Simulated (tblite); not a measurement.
# C3H4FS− (SMILES C=C(F)C[S-]): IPEA1-xTB

What is the vertical ionisation energy of C3H4FS− at IPEA1-xTB? Input form: an ASE script.

Program for the calculation: tblite 0.8.0.

7 further runs of the same task are left out: 7 set aside as unsound or not needed.

### 1 The structure to begin with

The species is C3H4FS− (9 atoms), meant as a singlet with charge -1. As SMILES, `C=C(F)C[S-]`. The coordinates come from a GFN2-xTB relaxation. This is one conformer, not always the lowest.

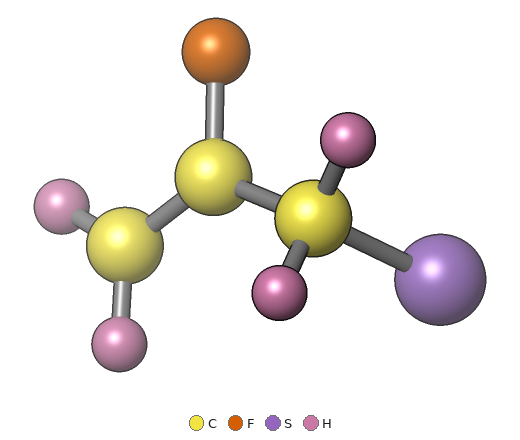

Viewed from a chosen angle; carbon yellow, fluorine orange, sulfur purple, hydrogen pink.

### 2 Energy and gradient at IPEA1-xTB

Input file molecule.xyz:

```xyz
9

C     -0.453640     0.876150     1.016400
C      0.392500     0.151550     0.292280
F      1.731720     0.370290     0.485440
C      0.080600    -0.860230    -0.735060
S     -0.235990     0.035190    -2.294430
H     -0.109650     1.652990     1.677140
H     -1.512120     0.747300     0.896780
H     -0.816270    -1.427690    -0.462260
H      0.922860    -1.545540    -0.876290
```

Input file calc.py:

```python
import json
import numpy as np
from ase.io import read
from tblite.ase import TBLite
from ase.units import Debye

molecule = read("molecule.xyz")
start = molecule.get_positions()

molecule.calc = TBLite(
    method="IPEA1-xTB",
    charge=-1,
    multiplicity=1,
    accuracy=0.1,
    spin_polarization=1.0,
    verbosity=0,
)
print(f"Energy: {molecule.get_potential_energy():.6f} eV")
print(f"Dipole: {np.linalg.norm(molecule.get_dipole_moment()) / Debye:.4f} D")
print("Charges:", np.round(molecule.get_charges(), 4))
print("Forces (eV/angstrom):")
for a, F in zip(molecule, molecule.get_forces()):
    print(f"{a.symbol:<2} {F[0]:11.6f} {F[1]:11.6f} {F[2]:11.6f}")
json.dump(dict(energy=molecule.get_potential_energy(), forces=molecule.get_forces().tolist(), dipole=molecule.get_dipole_moment().tolist(), charges=molecule.get_charges().tolist(),
               symbols=molecule.get_chemical_symbols(), start=start.tolist(), final=molecule.positions.tolist()), open("results.json", "w"))
```

Run with:

```
$ python calc.py
```

What it wrote:

```text
Energy: -512.585377 eV
Dipole: 9.6561 D
Charges: [-0.0864  0.1086 -0.2199  0.0073 -0.8341  0.001   0.0146  0.0052  0.0037]
Forces (eV/angstrom):
C     0.523997   -0.110659   -0.413179
C    -0.060122    0.069957    0.182422
F    -0.194196   -0.046334   -0.157885
C     0.108904   -0.011681   -0.110343
S     0.075337   -0.068642    0.193102
H    -0.080399    0.111695    0.248286
H    -0.340059    0.030040    0.096793
H     0.102179    0.008551   -0.045006
H    -0.135641    0.017074    0.005809
```

It took 1.4 s on 1 thread of Intel Xeon at 2.50GHz (Skylake/Cascade Lake), shared host.

### 3 Doublet neutral C3H4FS

Input file xtb_job.py:

```python
import json
import numpy as np
from ase import Atoms
from ase.units import Bohr
from tblite.ase import TBLite
from ase.units import kJ, mol as mol_
from ase.units import Debye

molecule = Atoms(["C", "C", "F", "C", "S", "H", "H", "H", "H"], positions=Bohr * np.array([
    [-0.857255, 1.655684, 1.920718],
    [0.741718, 0.286388, 0.552329],
    [3.272477, 0.699747, 0.917349],
    [0.152312, -1.625599, -1.389062],
    [-0.445956, 0.066499, -4.335844],
    [-0.207208, 3.123698, 3.169335],
    [-2.857493, 1.412192, 1.694669],
    [-1.542527, -2.697943, -0.873545],
    [1.743953, -2.920647, -1.655948],
]))
start = molecule.get_positions()

molecule.calc = TBLite(
    method="IPEA1-xTB",
    multiplicity=2,
    accuracy=0.1,
    spin_polarization=1.0,
    verbosity=0,
)
print(f"Potential energy: {molecule.get_potential_energy() / (kJ / mol_):.6f} kJ/mol")
print(f"Dipole: {np.linalg.norm(molecule.get_dipole_moment()) / Debye:.4f} D")
for a, q in zip(molecule, molecule.get_charges()):
    print(f"{a.symbol}{a.index + 1} {q:+.4f}")
print("Forces (eV/angstrom):")
for a, F in zip(molecule, molecule.get_forces()):
    print(f"{a.symbol:<2} {F[0]:11.6f} {F[1]:11.6f} {F[2]:11.6f}")
json.dump(dict(energy=molecule.get_potential_energy(), forces=molecule.get_forces().tolist(), dipole=molecule.get_dipole_moment().tolist(), charges=molecule.get_charges().tolist(),
               symbols=molecule.get_chemical_symbols(), start=start.tolist(), final=molecule.positions.tolist()), open("results.json", "w"))
```

Run with:

```
$ python xtb_job.py
```

What it wrote:

```text
Potential energy: -48700.548244 kJ/mol
Dipole: 2.8387 D
C1 -0.0536
C2 +0.1143
F3 -0.1820
C4 +0.0056
S5 -0.1140
H6 +0.0532
H7 +0.0530
H8 +0.0606
H9 +0.0628
Forces (eV/angstrom):
C     0.400573   -0.089708   -0.614503
C     0.421264    0.658357    0.422032
F    -0.677939   -0.227664   -0.393017
C     0.055918   -0.359824   -0.117258
S     0.205942   -0.250936    0.708142
H    -0.028686   -0.054569    0.270860
H    -0.309842    0.015498    0.080291
H     0.196956    0.133150   -0.227089
H    -0.264186    0.175695   -0.129457
```

Wall time 0.38 s (1 thread of Intel Xeon at 2.50GHz (Skylake/Cascade Lake), shared host).

### 4 What came out

Level: IPEA1-xTB.

| quantity | value |
| --- | --- |
| singlet C3H4FS−: total energy | -18.83717 Eh |
| singlet C3H4FS−: largest force on an atom | 0.676 eV/Å |
| doublet neutral C3H4FS: total energy | -18.54906 Eh |
| doublet neutral C3H4FS: dipole moment | 2.84 D |
| doublet neutral C3H4FS: largest force on an atom | 0.888 eV/Å |
| vertical detachment energy (to the doublet neutral) | 7.840 eV |

What this shows: The vertical ionisation energy comes to 7.84 eV (756 kJ/mol). The largest force (singlet C3H4FS−) is 0.68 eV/Å: the shape isn't a stationary point for this species at this level. No empirical shift is applied, and without it xTB methods put this difference several eV too high. Mulliken charges (singlet C3H4FS−) run from -0.83 on S5 to +0.11 on C2. Mulliken charges (doublet neutral C3H4FS) run from -0.18 on F3 to +0.11 on C2.
